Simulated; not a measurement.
# Molecular dynamics, with input and output: C4H12OSi (part 1 of 3)

The run: molecular dynamics of C4H12OSi. Method and program: RKS B3LYP/STO-3G.

It belongs to a series of runs on one base structure; here: dynamics from the highest image of the converged band.

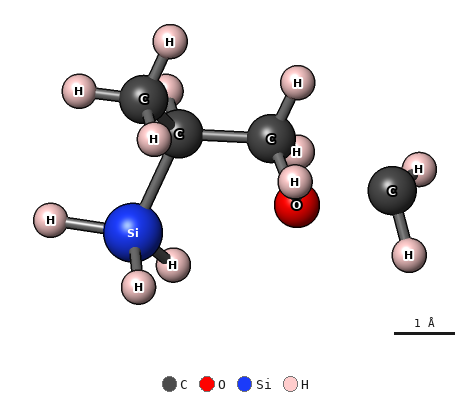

Figure 1. The structure as given in the input (ball-and-stick view, seen at a tilt). Bond lengths as drawn: C–C 1.56 Å, C–H 1.10 to 1.13 Å, C–O 1.50 Å, C–Si 1.90 Å, H–O 1.05 Å and H–Si 1.44 Å.

Input file:
```yaml
crystal:
  periodic: [false, false, false]
  atoms:
    - { symbol: C, position_ang: [-2.950886, -0.433144, 0.387948] }
    - { symbol: O, position_ang: [-1.309528, -0.616068, -0.056904] }
    - { symbol: C, position_ang: [-0.422802, 0.130951, 0.891982] }
    - { symbol: C, position_ang: [0.975235, 0.409143, 0.24714] }
    - { symbol: C, position_ang: [0.880005, 1.534813, -0.832275] }
    - { symbol: Si, position_ang: [1.770703, -1.17505, -0.434063] }
    - { symbol: H, position_ang: [-3.259786, -1.480799, 0.09535] }
    - { symbol: H, position_ang: [-2.85038, -0.548032, 1.50778] }
    - { symbol: H, position_ang: [-1.732073, 0.116641, -0.670947] }
    - { symbol: H, position_ang: [-0.333371, -0.522646, 1.78389] }
    - { symbol: H, position_ang: [-0.937473, 1.070084, 1.191002] }
    - { symbol: H, position_ang: [1.60684, 0.787181, 1.070888] }
    - { symbol: H, position_ang: [0.436479, 2.449995, -0.408181] }
    - { symbol: H, position_ang: [1.880316, 1.787904, -1.215829] }
    - { symbol: H, position_ang: [0.262096, 1.220148, -1.688223] }
    - { symbol: H, position_ang: [1.087658, -1.603147, -1.631279] }
    - { symbol: H, position_ang: [3.152562, -0.900046, -0.750504] }
    - { symbol: H, position_ang: [1.706903, -2.216625, 0.563922] }
basis:
  gaussian: { orbitals: STO-3G }
hamiltonian:
  xc: b3lyp
md:
  timestep: 0.5
  n_steps: 200
  ensemble: nve
  temperature: 100.0
  initial_velocities: maxwell_boltzmann
  seed: 6057
```

Launch command:
```bash
dft run input.yaml --threads 1 --pin off --max-ram 2048MiB --backend cpu --events-out ev --progress --plain --runs-dir out
```

The program's output:
```
Engine: dft, x86_64-unknown-linux-gnu
Functional definition: B3LYP
  parameter a0 = 0.2
  parameter ax = 0.72
  parameter ac = 0.81
  exchange = (1 - a0 - ax)*slater_x + ax*b88_x + a0*exact_x
  correlation = (1 - ac)*vwn_rpa_c + ac*lyp_c
682 factors; integrals over basis functions are off by at most 1.4e-5 eV
mean field evaluation 1: about -14091.1570 eV, gradient 2.4e1 eV
mean field evaluation 2: about -14089.3731 eV, gradient 3.3e1 eV
mean field evaluation 4: about -14093.2566 eV, gradient 1.7e0 eV
mean field evaluation 8: about -14093.1877 eV, gradient 4.0e-2 eV
mean field evaluation 16: about -14093.1877 eV, gradient 1.0e-5 eV
mean field -14093.18768042 eV, -517.9150945498 hartree, gradient 1.0e-5 eV, S^2 0.000000; 0 other end points of the search recorded, 0 dependent functions left out
the calculation of the forces begins
reference -14093.18791112 eV, -517.9151030277 hartree; 29, 29 occupied and 17, 17 virtual orbitals, 682 factors
md step     0: t =     0.00 fs  T =   100.0 K  F+E_penalty+E_count = -14093.18768042 eV  E_kin = 0.206816 eV  conserved = -14092.98086442 eV  (25 SCF iters)
these checks for a lower state are left out or cut short: starts, cluster_reference, orbital_swaps, neighbouring_geometries, increment
682 factors; integrals over basis functions are off by at most 1.4e-5 eV
mean field -14093.17922028 eV, -517.9147836452 hartree, gradient 1.0e-5 eV, S^2 0.000000; 0 other end points of the search recorded, 0 dependent functions left out
the calculation of the forces begins
reference -14093.17945098 eV, -517.9147921234 hartree; 29, 29 occupied and 17, 17 virtual orbitals, 682 factors
md step     1: t =     0.50 fs  T =    96.0 K  F+E_penalty+E_count = -14093.17922028 eV  E_kin = 0.198492 eV  conserved = -14092.98072862 eV  (28 SCF iters)
[... from here on the SCF iterations and repeated set-up lines of each step are left out, up to the last step ...]
md step     2: t =     1.00 fs  T =    85.1 K  F+E_penalty+E_count = -14093.15621753 eV  E_kin = 0.175910 eV  conserved = -14092.98030754 eV  (22 SCF iters)
md step     3: t =     1.50 fs  T =    70.4 K  F+E_penalty+E_count = -14093.12535553 eV  E_kin = 0.145619 eV  conserved = -14092.97973669 eV  (22 SCF iters)
md step     4: t =     2.00 fs  T =    56.3 K  F+E_penalty+E_count = -14093.09561258 eV  E_kin = 0.116398 eV  conserved = -14092.97921475 eV  (22 SCF iters)
md step     5: t =     2.50 fs  T =    46.5 K  F+E_penalty+E_count = -14093.07515847 eV  E_kin = 0.096229 eV  conserved = -14092.97892984 eV  (21 SCF iters)
md step     6: t =     3.00 fs  T =    43.3 K  F+E_penalty+E_count = -14093.06845321 eV  E_kin = 0.089476 eV  conserved = -14092.97897709 eV  (21 SCF iters)
md step     7: t =     3.50 fs  T =    46.2 K  F+E_penalty+E_count = -14093.07478321 eV  E_kin = 0.095466 eV  conserved = -14092.97931689 eV  (22 SCF iters)
md step     8: t =     4.00 fs  T =    52.7 K  F+E_penalty+E_count = -14093.08886978 eV  E_kin = 0.109073 eV  conserved = -14092.97979651 eV  (21 SCF iters)
md step     9: t =     4.50 fs  T =    59.5 K  F+E_penalty+E_count = -14093.10321911 eV  E_kin = 0.122997 eV  conserved = -14092.98022209 eV  (21 SCF iters)
md step    10: t =     5.00 fs  T =    63.2 K  F+E_penalty+E_count = -14093.11112624 eV  E_kin = 0.130688 eV  conserved = -14092.98043862 eV  (22 SCF iters)
md step    11: t =     5.50 fs  T =    62.2 K  F+E_penalty+E_count = -14093.10910655 eV  E_kin = 0.128725 eV  conserved = -14092.98038165 eV  (22 SCF iters)
md step    12: t =     6.00 fs  T =    57.0 K  F+E_penalty+E_count = -14093.09793149 eV  E_kin = 0.117842 eV  conserved = -14092.98008921 eV  (21 SCF iters)
md step    13: t =     6.50 fs  T =    49.5 K  F+E_penalty+E_count = -14093.08205338 eV  E_kin = 0.102371 eV  conserved = -14092.97968212 eV  (22 SCF iters)
md step    14: t =     7.00 fs  T =    42.8 K  F+E_penalty+E_count = -14093.06774390 eV  E_kin = 0.088429 eV  conserved = -14092.97931476 eV  (22 SCF iters)
md step    15: t =     7.50 fs  T =    39.4 K  F+E_penalty+E_count = -14093.06068812 eV  E_kin = 0.081570 eV  conserved = -14092.97911798 eV  (21 SCF iters)
md step    16: t =     8.00 fs  T =    41.0 K  F+E_penalty+E_count = -14093.06394229 eV  E_kin = 0.084792 eV  conserved = -14092.97914982 eV  (22 SCF iters)
md step    17: t =     8.50 fs  T =    47.2 K  F+E_penalty+E_count = -14093.07701928 eV  E_kin = 0.097641 eV  conserved = -14092.97937825 eV  (21 SCF iters)
md step    18: t =     9.00 fs  T =    56.4 K  F+E_penalty+E_count = -14093.09636948 eV  E_kin = 0.116666 eV  conserved = -14092.97970323 eV  (22 SCF iters)
md step    19: t =     9.50 fs  T =    66.2 K  F+E_penalty+E_count = -14093.11692050 eV  E_kin = 0.136916 eV  conserved = -14092.98000463 eV  (22 SCF iters)
md step    20: t =    10.00 fs  T =    74.3 K  F+E_penalty+E_count = -14093.13395218 eV  E_kin = 0.153763 eV  conserved = -14092.98018871 eV  (22 SCF iters)
md step    21: t =    10.50 fs  T =    79.5 K  F+E_penalty+E_count = -14093.14458326 eV  E_kin = 0.164369 eV  conserved = -14092.98021424 eV  (22 SCF iters)
md step    22: t =    11.00 fs  T =    81.4 K  F+E_penalty+E_count = -14093.14842808 eV  E_kin = 0.168328 eV  conserved = -14092.98009962 eV  (26 SCF iters)
md step    23: t =    11.50 fs  T =    80.9 K  F+E_penalty+E_count = -14093.14731839 eV  E_kin = 0.167409 eV  conserved = -14092.97990945 eV  (22 SCF iters)
md step    24: t =    12.00 fs  T =    79.6 K  F+E_penalty+E_count = -14093.14429060 eV  E_kin = 0.164561 eV  conserved = -14092.97972942 eV  (22 SCF iters)
md step    25: t =    12.50 fs  T =    78.6 K  F+E_penalty+E_count = -14093.14224576 eV  E_kin = 0.162613 eV  conserved = -14092.97963254 eV  (22 SCF iters)
md step    26: t =    13.00 fs  T =    78.9 K  F+E_penalty+E_count = -14093.14280603 eV  E_kin = 0.163156 eV  conserved = -14092.97964993 eV  (22 SCF iters)
md step    27: t =    13.50 fs  T =    80.3 K  F+E_penalty+E_count = -14093.14582949 eV  E_kin = 0.166072 eV  conserved = -14092.97975701 eV  (22 SCF iters)
md step    28: t =    14.00 fs  T =    82.1 K  F+E_penalty+E_count = -14093.14978379 eV  E_kin = 0.169897 eV  conserved = -14092.97988669 eV  (28 SCF iters)
md step    29: t =    14.50 fs  T =    83.6 K  F+E_penalty+E_count = -14093.15277070 eV  E_kin = 0.172806 eV  conserved = -14092.97996506 eV  (28 SCF iters)
md step    30: t =    15.00 fs  T =    84.0 K  F+E_penalty+E_count = -14093.15366284 eV  E_kin = 0.173715 eV  conserved = -14092.97994779 eV  (27 SCF iters)
md step    31: t =    15.50 fs  T =    83.6 K  F+E_penalty+E_count = -14093.15278608 eV  E_kin = 0.172946 eV  conserved = -14092.97984036 eV  (28 SCF iters)
md step    32: t =    16.00 fs  T =    83.2 K  F+E_penalty+E_count = -14093.15184215 eV  E_kin = 0.172150 eV  conserved = -14092.97969226 eV  (27 SCF iters)
md step    33: t =    16.50 fs  T =    83.9 K  F+E_penalty+E_count = -14093.15314240 eV  E_kin = 0.173568 eV  conserved = -14092.97957452 eV  (27 SCF iters)
md step    34: t =    17.00 fs  T =    86.5 K  F+E_penalty+E_count = -14093.15850088 eV  E_kin = 0.178951 eV  conserved = -14092.97954948 eV  (27 SCF iters)
md step    35: t =    17.50 fs  T =    91.2 K  F+E_penalty+E_count = -14093.16826673 eV  E_kin = 0.188626 eV  conserved = -14092.97964080 eV  (28 SCF iters)
md step    36: t =    18.00 fs  T =    97.3 K  F+E_penalty+E_count = -14093.18095441 eV  E_kin = 0.201135 eV  conserved = -14092.97981969 eV  (27 SCF iters)
md step    37: t =    18.50 fs  T =   103.3 K  F+E_penalty+E_count = -14093.19369289 eV  E_kin = 0.213677 eV  conserved = -14092.98001581 eV  (27 SCF iters)
md step    38: t =    19.00 fs  T =   107.9 K  F+E_penalty+E_count = -14093.20331717 eV  E_kin = 0.223165 eV  conserved = -14092.98015176 eV  (27 SCF iters)
md step    39: t =    19.50 fs  T =   109.9 K  F+E_penalty+E_count = -14093.20757634 eV  E_kin = 0.227391 eV  conserved = -14092.98018552 eV  (28 SCF iters)
md step    40: t =    20.00 fs  T =   109.2 K  F+E_penalty+E_count = -14093.20585614 eV  E_kin = 0.225744 eV  conserved = -14092.98011171 eV  (27 SCF iters)
md step    41: t =    20.50 fs  T =   106.0 K  F+E_penalty+E_count = -14093.19920249 eV  E_kin = 0.219228 eV  conserved = -14092.97997480 eV  (28 SCF iters)
md step    42: t =    21.00 fs  T =   101.5 K  F+E_penalty+E_count = -14093.18971344 eV  E_kin = 0.209887 eV  conserved = -14092.97982598 eV  (25 SCF iters)
md step    43: t =    21.50 fs  T =    96.7 K  F+E_penalty+E_count = -14093.17975908 eV  E_kin = 0.200056 eV  conserved = -14092.97970305 eV  (27 SCF iters)
md step    44: t =    22.00 fs  T =    92.7 K  F+E_penalty+E_count = -14093.17136495 eV  E_kin = 0.191740 eV  conserved = -14092.97962483 eV  (28 SCF iters)
md step    45: t =    22.50 fs  T =    90.1 K  F+E_penalty+E_count = -14093.16587113 eV  E_kin = 0.186271 eV  conserved = -14092.97959971 eV  (27 SCF iters)
md step    46: t =    23.00 fs  T =    89.0 K  F+E_penalty+E_count = -14093.16375999 eV  E_kin = 0.184124 eV  conserved = -14092.97963598 eV  (28 SCF iters)
md step    47: t =    23.50 fs  T =    89.3 K  F+E_penalty+E_count = -14093.16452090 eV  E_kin = 0.184782 eV  conserved = -14092.97973887 eV  (28 SCF iters)
md step    48: t =    24.00 fs  T =    90.3 K  F+E_penalty+E_count = -14093.16659498 eV  E_kin = 0.186700 eV  conserved = -14092.97989541 eV  (28 SCF iters)
md step    49: t =    24.50 fs  T =    90.7 K  F+E_penalty+E_count = -14093.16761193 eV  E_kin = 0.187550 eV  conserved = -14092.98006168 eV  (28 SCF iters)
md step    50: t =    25.00 fs  T =    89.4 K  F+E_penalty+E_count = -14093.16508399 eV  E_kin = 0.184913 eV  conserved = -14092.98017090 eV  (28 SCF iters)
md step    51: t =    25.50 fs  T =    85.7 K  F+E_penalty+E_count = -14093.15741882 eV  E_kin = 0.177254 eV  conserved = -14092.98016483 eV  (28 SCF iters)
md step    52: t =    26.00 fs  T =    79.7 K  F+E_penalty+E_count = -14093.14478159 eV  E_kin = 0.164752 eV  conserved = -14092.98002996 eV  (28 SCF iters)
md step    53: t =    26.50 fs  T =    72.3 K  F+E_penalty+E_count = -14093.12927808 eV  E_kin = 0.149466 eV  conserved = -14092.97981185 eV  (22 SCF iters)
md step    54: t =    27.00 fs  T =    65.1 K  F+E_penalty+E_count = -14093.11425560 eV  E_kin = 0.134661 eV  conserved = -14092.97959497 eV  (21 SCF iters)
md step    55: t =    27.50 fs  T =    59.7 K  F+E_penalty+E_count = -14093.10302534 eV  E_kin = 0.123565 eV  conserved = -14092.97946008 eV  (21 SCF iters)
md step    56: t =    28.00 fs  T =    57.1 K  F+E_penalty+E_count = -14093.09763955 eV  E_kin = 0.118193 eV  conserved = -14092.97944671 eV  (21 SCF iters)
md step    57: t =    28.50 fs  T =    57.4 K  F+E_penalty+E_count = -14093.09828038 eV  E_kin = 0.118737 eV  conserved = -14092.97954317 eV  (21 SCF iters)
md step    58: t =    29.00 fs  T =    59.8 K  F+E_penalty+E_count = -14093.10341961 eV  E_kin = 0.123715 eV  conserved = -14092.97970417 eV  (20 SCF iters)
md step    59: t =    29.50 fs  T =    63.2 K  F+E_penalty+E_count = -14093.11050671 eV  E_kin = 0.130633 eV  conserved = -14092.97987369 eV  (22 SCF iters)
md step    60: t =    30.00 fs  T =    66.1 K  F+E_penalty+E_count = -14093.11681342 eV  E_kin = 0.136805 eV  conserved = -14092.98000850 eV  (20 SCF iters)
md step    61: t =    30.50 fs  T =    67.7 K  F+E_penalty+E_count = -14093.12012954 eV  E_kin = 0.140047 eV  conserved = -14092.98008244 eV  (21 SCF iters)
md step    62: t =    31.00 fs  T =    67.3 K  F+E_penalty+E_count = -14093.11919586 eV  E_kin = 0.139109 eV  conserved = -14092.98008703 eV  (22 SCF iters)
md step    63: t =    31.50 fs  T =    64.7 K  F+E_penalty+E_count = -14093.11386182 eV  E_kin = 0.133835 eV  conserved = -14092.98002662 eV  (25 SCF iters)
md step    64: t =    32.00 fs  T =    60.5 K  F+E_penalty+E_count = -14093.10503138 eV  E_kin = 0.125116 eV  conserved = -14092.97991503 eV  (22 SCF iters)
md step    65: t =    32.50 fs  T =    55.5 K  F+E_penalty+E_count = -14093.09446935 eV  E_kin = 0.114701 eV  conserved = -14092.97976807 eV  (20 SCF iters)
md step    66: t =    33.00 fs  T =    50.7 K  F+E_penalty+E_count = -14093.08452884 eV  E_kin = 0.104921 eV  conserved = -14092.97960787 eV  (21 SCF iters)
md step    67: t =    33.50 fs  T =    47.5 K  F+E_penalty+E_count = -14093.07776919 eV  E_kin = 0.098302 eV  conserved = -14092.97946718 eV  (20 SCF iters)
md step    68: t =    34.00 fs  T =    46.9 K  F+E_penalty+E_count = -14093.07642369 eV  E_kin = 0.097038 eV  conserved = -14092.97938582 eV  (21 SCF iters)
md step    69: t =    34.50 fs  T =    49.5 K  F+E_penalty+E_count = -14093.08177649 eV  E_kin = 0.102380 eV  conserved = -14092.97939621 eV  (22 SCF iters)
md step    70: t =    35.00 fs  T =    55.2 K  F+E_penalty+E_count = -14093.09366913 eV  E_kin = 0.114164 eV  conserved = -14092.97950505 eV  (20 SCF iters)
md step    71: t =    35.50 fs  T =    63.2 K  F+E_penalty+E_count = -14093.11041482 eV  E_kin = 0.130731 eV  conserved = -14092.97968392 eV  (20 SCF iters)
md step    72: t =    36.00 fs  T =    72.2 K  F+E_penalty+E_count = -14093.12924124 eV  E_kin = 0.149361 eV  conserved = -14092.97988041 eV  (21 SCF iters)
md step    73: t =    36.50 fs  T =    80.8 K  F+E_penalty+E_count = -14093.14709226 eV  E_kin = 0.167050 eV  conserved = -14092.98004240 eV  (22 SCF iters)
md step    74: t =    37.00 fs  T =    87.7 K  F+E_penalty+E_count = -14093.16143687 eV  E_kin = 0.181301 eV  conserved = -14092.98013619 eV  (21 SCF iters)
md step    75: t =    37.50 fs  T =    92.2 K  F+E_penalty+E_count = -14093.17080826 eV  E_kin = 0.190658 eV  conserved = -14092.98015004 eV  (27 SCF iters)
md step    76: t =    38.00 fs  T =    94.2 K  F+E_penalty+E_count = -14093.17500718 eV  E_kin = 0.194919 eV  conserved = -14092.98008831 eV  (28 SCF iters)
md step    77: t =    38.50 fs  T =    94.3 K  F+E_penalty+E_count = -14093.17504647 eV  E_kin = 0.195081 eV  conserved = -14092.97996576 eV  (27 SCF iters)
md step    78: t =    39.00 fs  T =    93.4 K  F+E_penalty+E_count = -14093.17290803 eV  E_kin = 0.193098 eV  conserved = -14092.97980955 eV  (27 SCF iters)
md step    79: t =    39.50 fs  T =    92.6 K  F+E_penalty+E_count = -14093.17110394 eV  E_kin = 0.191444 eV  conserved = -14092.97965959 eV  (27 SCF iters)
md step    80: t =    40.00 fs  T =    93.1 K  F+E_penalty+E_count = -14093.17204274 eV  E_kin = 0.192481 eV  conserved = -14092.97956200 eV  (27 SCF iters)
md step    81: t =    40.50 fs  T =    95.6 K  F+E_penalty+E_count = -14093.17730719 eV  E_kin = 0.197753 eV  conserved = -14092.97955418 eV  (27 SCF iters)
md step    82: t =    41.00 fs  T =   100.3 K  F+E_penalty+E_count = -14093.18707296 eV  E_kin = 0.207425 eV  conserved = -14092.97964815 eV  (27 SCF iters)
md step    83: t =    41.50 fs  T =   106.4 K  F+E_penalty+E_count = -14093.19991231 eV  E_kin = 0.220094 eV  conserved = -14092.97981848 eV  (27 SCF iters)
md step    84: t =    42.00 fs  T =   112.7 K  F+E_penalty+E_count = -14093.21313024 eV  E_kin = 0.233105 eV  conserved = -14092.98002510 eV  (24 SCF iters)
md step    85: t =    42.50 fs  T =   117.6 K  F+E_penalty+E_count = -14093.22349444 eV  E_kin = 0.243292 eV  conserved = -14092.98020198 eV  (28 SCF iters)
md step    86: t =    43.00 fs  T =   119.9 K  F+E_penalty+E_count = -14093.22821661 eV  E_kin = 0.247923 eV  conserved = -14092.98029345 eV  (27 SCF iters)
md step    87: t =    43.50 fs  T =   118.7 K  F+E_penalty+E_count = -14093.22582652 eV  E_kin = 0.245561 eV  conserved = -14092.98026591 eV  (27 SCF iters)
md step    88: t =    44.00 fs  T =   114.4 K  F+E_penalty+E_count = -14093.21670450 eV  E_kin = 0.236585 eV  conserved = -14092.98011924 eV  (27 SCF iters)
md step    89: t =    44.50 fs  T =   107.9 K  F+E_penalty+E_count = -14093.20309012 eV  E_kin = 0.223201 eV  conserved = -14092.97988903 eV  (27 SCF iters)
md step    90: t =    45.00 fs  T =   101.0 K  F+E_penalty+E_count = -14093.18852389 eV  E_kin = 0.208884 eV  conserved = -14092.97963993 eV  (28 SCF iters)
md step    91: t =    45.50 fs  T =    95.4 K  F+E_penalty+E_count = -14093.17683618 eV  E_kin = 0.197388 eV  conserved = -14092.97944790 eV  (27 SCF iters)
md step    92: t =    46.00 fs  T =    92.6 K  F+E_penalty+E_count = -14093.17096127 eV  E_kin = 0.191585 eV  conserved = -14092.97937627 eV  (27 SCF iters)
md step    93: t =    46.50 fs  T =    93.1 K  F+E_penalty+E_count = -14093.17195133 eV  E_kin = 0.192499 eV  conserved = -14092.97945281 eV  (27 SCF iters)
md step    94: t =    47.00 fs  T =    96.2 K  F+E_penalty+E_count = -14093.17855345 eV  E_kin = 0.198898 eV  conserved = -14092.97965523 eV  (27 SCF iters)
md step    95: t =    47.50 fs  T =   100.4 K  F+E_penalty+E_count = -14093.18756724 eV  E_kin = 0.207653 eV  conserved = -14092.97991412 eV  (27 SCF iters)
md step    96: t =    48.00 fs  T =   103.9 K  F+E_penalty+E_count = -14093.19492619 eV  E_kin = 0.214788 eV  conserved = -14092.98013841 eV  (28 SCF iters)
md step    97: t =    48.50 fs  T =   104.9 K  F+E_penalty+E_count = -14093.19711480 eV  E_kin = 0.216863 eV  conserved = -14092.98025213 eV  (27 SCF iters)
md step    98: t =    49.00 fs  T =   102.6 K  F+E_penalty+E_count = -14093.19234694 eV  E_kin = 0.212120 eV  conserved = -14092.98022670 eV  (27 SCF iters)
md step    99: t =    49.50 fs  T =    97.2 K  F+E_penalty+E_count = -14093.18102908 eV  E_kin = 0.200944 eV  conserved = -14092.98008546 eV  (28 SCF iters)
md step   100: t =    50.00 fs  T =    89.7 K  F+E_penalty+E_count = -14093.16541092 eV  E_kin = 0.185525 eV  conserved = -14092.97988585 eV  (27 SCF iters)
md step   101: t =    50.50 fs  T =    81.7 K  F+E_penalty+E_count = -14093.14869186 eV  E_kin = 0.169000 eV  conserved = -14092.97969176 eV  (27 SCF iters)
md step   102: t =    51.00 fs  T =    74.7 K  F+E_penalty+E_count = -14093.13400226 eV  E_kin = 0.154448 eV  conserved = -14092.97955386 eV  (25 SCF iters)
md step   103: t =    51.50 fs  T =    69.7 K  F+E_penalty+E_count = -14093.12357599 eV  E_kin = 0.144074 eV  conserved = -14092.97950238 eV  (21 SCF iters)
md step   104: t =    52.00 fs  T =    67.1 K  F+E_penalty+E_count = -14093.11825576 eV  E_kin = 0.138711 eV  conserved = -14092.97954506 eV  (21 SCF iters)
md step   105: t =    52.50 fs  T =    66.6 K  F+E_penalty+E_count = -14093.11737873 eV  E_kin = 0.137715 eV  conserved = -14092.97966371 eV  (21 SCF iters)
```

Timing: the B3LYP/STO-3G dynamics run behind this (18 atoms in its input) needed 13 min of wall time on one thread of Intel Xeon at 2.7 GHz, with a peak memory of 0.14 GiB. The host was shared, and the program was a development build.
